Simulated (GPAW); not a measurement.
**Solvation calculation, with input and output: BCl$_{2}$ (charge +1) (part 1 of 2)**

System: BCl$_{2}$, charge +1.
Method: RPBE/real-space grid, RKS, scalar-relativistic datasets, continuum, electrostatics alone, water's cavity solvent methanol (GPAW 26.7.0).

The geometry comes from this level: GFN2-xTB. Figures and captions count atoms from 1; the log counts them from 0 in places.

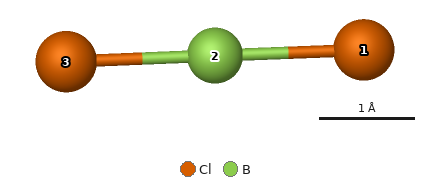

Fig. 1: The structure (ball-and-stick view, seen at a tilt; atoms are numbered from 1 in the order of the input). Bond lengths as drawn: B–Cl 1.57 Å.

### The input (run_solv.py)
```python
from ase import Atoms
from ase.units import kcal, mol
from gpaw import GPAW
from gpaw.solvation import EffectivePotentialCavity, GradientSurface, LinearDielectric, Power12Potential, SolvationGPAW
from gpaw.utilities.adjust_cell import adjust_cell

atoms = Atoms("ClBCl",
    positions=[[ -1.238380,   0.766480,  -0.591300],
               [  0.000740,   0.001360,   0.000550],
               [  1.237640,  -0.767840,   0.590740]])
adjust_cell(atoms, 5.0, h=0.16)

calc = GPAW(mode="fd",
            convergence={"energy": 0.001, "density": 0.001, "eigenstates": 1e-06},
            charge=1,
            h=0.16,
            legacy_gpaw=True,
            maxiter=60,
            xc="RPBE",
            txt="-")
atoms.calc = calc
e_gas = atoms.get_potential_energy()

# Dielectric constant of methanol; cavity of the water model, electrostatics alone
solvent = dict(cavity=EffectivePotentialCavity(effective_potential=Power12Potential(atomic_radii={"H": 1.09}, u0=0.18),
                                               temperature=298.15, surface_calculator=GradientSurface()),
               dielectric=LinearDielectric(epsinf=32.6),
               interactions=[])
calc = SolvationGPAW(mode="fd",
                     h=0.16,
                     charge=1,
                     xc="RPBE",
                     convergence={"energy": 0.001, "density": 0.001, "eigenstates": 1e-06},
                     maxiter=60,
                     txt="-",
                     **solvent)
atoms.calc = calc
e_sol = atoms.get_potential_energy()
dg = (e_sol - e_gas) / (kcal / mol)
print(f"Electrostatic solvation energy: {dg:.2f} kcal/mol")
```

Run as:
```bash
python run_solv.py > run_solv.log
```

### The program's output
```
___ ___ ___ _ _ _
 |   |   |_  | | | |
 | | | | | . | | | |
 |__ |  _|___|_____|  26.7.0
 |___|_|

units:  Angstrom and eV
cores:  1
OpenMP: False

Versions:
  Python: 3.12.14
  ASE:    3.29.0
  Numpy:  2.5.5
  Scipy:  1.18.1
  Libxc:  7.0.0

Input parameters:
  charge: 1
  convergence: {density: 0.001,
                eigenstates: 1e-06,
                energy: 0.001}
  h: 0.16
  maxiter: 60
  mode: fd
  xc: RPBE

System changes: positions, numbers, cell, pbc, initial_charges, initial_magmoms

Initialize ...

species:
  Cl:
    name:    Chlorine
    Z:       17.0
    valence: 7
    core:    10
    charge:  0.0  # [|e|]
    file:    Cl.RPBE.gz
    compensation charges:
      type: gauss
      rc: 0.25  # [Å]
      lmax: 2
    cutoffs:
      filter: 1.40  # [Å]
      core: 1.49  # [Å]
    projectors
    | kind |    occ | energy [eV] | rcut [Å] |
    |------|--------|-------------|----------|
    |   3s |  2.000 |     -20.687 |    0.794 |
    |   3p |  5.000 |      -8.572 |    0.794 |
    |    s |        |       6.524 |    0.794 |
    |    p |        |      18.639 |    0.794 |
    |    d |        |       0.000 |    0.794 |

    Using partial waves for Cl as LCAO basis

  B:
    name:    Boron
    Z:       5.0
    valence: 3
    core:    2
    charge:  0.0  # [|e|]
    file:    B.RPBE.gz
    compensation charges:
      type: gauss
      rc: 0.20  # [Å]
      lmax: 2
    cutoffs:
      filter: 1.14  # [Å]
      core: 1.38  # [Å]
    projectors
    | kind |    occ | energy [eV] | rcut [Å] |
    |------|--------|-------------|----------|
    |   2s |  2.000 |      -9.489 |    0.635 |
    |   2p |  1.000 |      -3.587 |    0.635 |
    |    s |        |      17.723 |    0.635 |
    |    p |        |      23.625 |    0.635 |
    |    d |        |       0.000 |    0.635 |

    Using partial waves for B as LCAO basis

Reference energy: -25788.816070  # eV

Spin-paired calculation

Convergence criteria:
 Maximum [total energy] change in last 3 cyles: 0.001 eV / valence electron
 Maximum integral of absolute [dens]ity change: 0.001 electrons / valence electron
 Maximum integral of absolute [eigenst]ate change: 1e-06 eV^2 / valence electron
 Maximum number of scf [iter]ations: 60
 (Square brackets indicate name in SCF output, whereas a 'c' in
 the SCF output indicates the quantity has converged.)

Symmetries present (total): 1

  ( 1  0  0)
  ( 0  1  0)
  ( 0  0  1)

1 k-point (Gamma)
1 k-point in the irreducible part of the Brillouin zone
       k-points in crystal coordinates                weights
   0:     0.00000000    0.00000000    0.00000000          1/1

Wave functions: Uniform real-space grid
  Kinetic energy operator: 6*3+1=19 point O(h^6) finite-difference Laplacian
  ScaLapack parameters: grid=1x1, blocksize=None
  Wavefunction extrapolation:
    Improved wavefunction reuse through dual PAW basis

Occupation numbers: # Zero width

Eigensolver
   Davidson(niter=2)

Densities:
  Coarse grid: 80*76*72 grid
  Fine grid: 160*152*144 grid
  Total Charge: 1.000000

Density mixing:
  Method: separate
  Backend: msr1
  Linear mixing parameter: 0.05
  old densities: 10
  Width of damping distribution: 1.1
  Damping of long wavelength oscillations: 1  # (no daming)

Hamiltonian:
  XC and Coulomb potentials evaluated on a 160*152*144 grid
  Using the RPBE Exchange-Correlation functional
  Interpolation: tri-quintic (5. degree polynomial)
  Poisson solver: FastPoissonSolver using
    Stencil: 6*3+1=19 point O(h^6) finite-difference Laplacian
    FFT axes: []
    FST axes: [np.int64(2), np.int64(1), np.int64(0)]

XC parameters: RPBE with 2 nearest neighbor stencil

Memory estimate:
  Process memory now: 472.23 MiB
  Calculator: 304.74 MiB
    Density: 154.91 MiB
      Arrays: 85.00 MiB
      Localized functions: 5.72 MiB
      Mixer: 64.19 MiB
    Hamiltonian: 56.03 MiB
      Arrays: 55.60 MiB
      XC: 0.00 MiB
      Poisson: 0.00 MiB
      vbar: 0.44 MiB
    Wavefunctions: 93.80 MiB
      Arrays psit_nG: 38.51 MiB
      Eigensolver: 54.57 MiB
      Projections: 0.00 MiB
      Projectors: 0.71 MiB

Total number of cores used: 1

Number of atoms: 3
Number of atomic orbitals: 12
Number of bands in calculation: 12
Number of valence electrons: 16
Bands to converge: occupied

... initialized

Initializing position-dependent things.

Density initialized from atomic densities
Creating initial wave functions:
  12 bands from LCAO basis set

        .------------------------------.
       /|                              |
      / |                              |
     /  |                              |
    /   |                              |
   /    |                              |
  /     |                              |
 *      |                              |
 |      |                              |
 |      |                              |
 |      |           B  Cl              |
 |      |        Cl                    |
 |      |                              |
 |      |                              |
 |      .------------------------------.
 |     /                              /
 |    /                              /
 |   /                              /
 |  /                              /
 | /                              /
 |/                              /
 *------------------------------*

Atomic positions and initial magnetic moments

Positions:
   0 Cl     5.161990    6.847160    5.168980    ( 0.0000,  0.0000,  0.0000)
   1 B      6.401110    6.082040    5.760830    ( 0.0000,  0.0000,  0.0000)
   2 Cl     7.638010    5.312840    6.351020    ( 0.0000,  0.0000,  0.0000)

Unit cell:
           periodic     x           y           z      points  spacing
  1. axis:    no    12.800000    0.000000    0.000000    80     0.1600
  2. axis:    no     0.000000   12.160000    0.000000    76     0.1600
  3. axis:    no     0.000000    0.000000   11.520000    72     0.1600

  Lengths:  12.800000  12.160000  11.520000
  Angles:   90.000000  90.000000  90.000000

Effective grid spacing dv^(1/3) = 0.1600

iter:   1 00:00:20    -4.846960
iter:   2 00:00:24    -4.699570   +0.26  -0.83
iter:   3 00:00:30    -5.401700   +1.09  -0.83
iter:   4 00:00:35    -2.565621   +0.94  -0.80
iter:   5 00:00:42    -2.649786   -0.38  -1.55
iter:   6 00:00:48    -2.649020   -0.74  -1.62
iter:   7 00:00:54    -2.628668   -0.16  -1.72
iter:   8 00:01:01    -2.627291   -1.18  -2.16
iter:   9 00:01:09    -2.627891c  -1.64  -2.68
iter:  10 00:01:15    -2.628128c  -2.14  -2.87
iter:  11 00:01:20    -2.627918c  -2.78  -2.82
iter:  12 00:01:25    -2.627935c  -3.20  -3.65c
iter:  13 00:01:31    -2.627941c  -3.76  -4.02c
iter:  14 00:01:39    -2.627943c  -4.02  -3.98c
iter:  15 00:01:45    -2.627944c  -4.46  -4.43c
iter:  16 00:01:52    -2.627944c  -4.98  -4.63c
iter:  17 00:01:58    -2.627944c  -5.01  -4.56c
iter:  18 00:02:05    -2.627945c  -5.35  -4.63c
iter:  19 00:02:10    -2.627944c  -5.81  -4.54c
iter:  20 00:02:14    -2.627944c  -6.44c -4.68c

Converged after 20 iterations.

Dipole moment: (6.400779, 6.080719, 5.760505) |e|*Ang

Energy contributions relative to reference atoms: (reference = -25788.816070)

Kinetic:        +11.424813
Potential:       -9.921659
External:        +0.000000
XC:              -4.394617
Entropy (-ST):   +0.000000
Local:           +0.263518
SIC:             +0.000000
--------------------------
Free energy:     -2.627944
Extrapolated:    -2.627944

 Band  Eigenvalues  Occupancy
    0    -29.78725    2.00000
    1    -29.42894    2.00000
    2    -19.94723    2.00000
    3    -18.83390    2.00000
    4    -17.10187    2.00000
    5    -17.10151    2.00000
    6    -15.67169    2.00000
    7    -15.67144    2.00000
    8     -9.05890    0.00000
    9     -9.05858    0.00000
   10     -6.75875    0.00000
   11     -3.50581    0.00000

Fermi level: -12.36517

Gap: 6.613 eV
Transition (v -> c):
  (s=0, k=0, n=7, [0.00, 0.00, 0.00]) -> (s=0, k=0, n=8, [0.00, 0.00, 0.00])
No difference between direct/indirect transitions

  ___ ___ ___ _ _ _
 |   |   |_  | | | |
 | | | | | . | | | |
 |__ |  _|___|_____|  26.7.0
 |___|_|

units:  Angstrom and eV
cores:  1
OpenMP: False

Versions:
  Python: 3.12.14
  ASE:    3.29.0
  Numpy:  2.5.5
  Scipy:  1.18.1
  Libxc:  7.0.0

Input parameters:
  charge: 1
  convergence: {density: 0.001,
                eigenstates: 1e-06,
                energy: 0.001}
  h: 0.16
  maxiter: 60
  mode: fd
  xc: RPBE

Implicit solvation parameters:
Cavity:  EffectivePotentialCavity
  Surface Calculator: GradientSurface with 3 nn
  Volume Calculator: None
  EffectivePotentialCavity
    Potential: Power12Potential
      u0: 0.18eV
      pbc_cutoff: 1e-06
      tiny: 1e-10
    temperature: 298.15K
Dielectric:
  Type: LinearDielectric
  Solvent dielectric constant: 32.6

Timing:                              incl.     excl.
```

Time and hardware: the GPAW run behind this (3 atoms in its input) took 12 min of wall time on one thread of Intel Xeon at 2.5 GHz (Skylake/Cascade Lake). The host was shared with other jobs, which can slow a run.
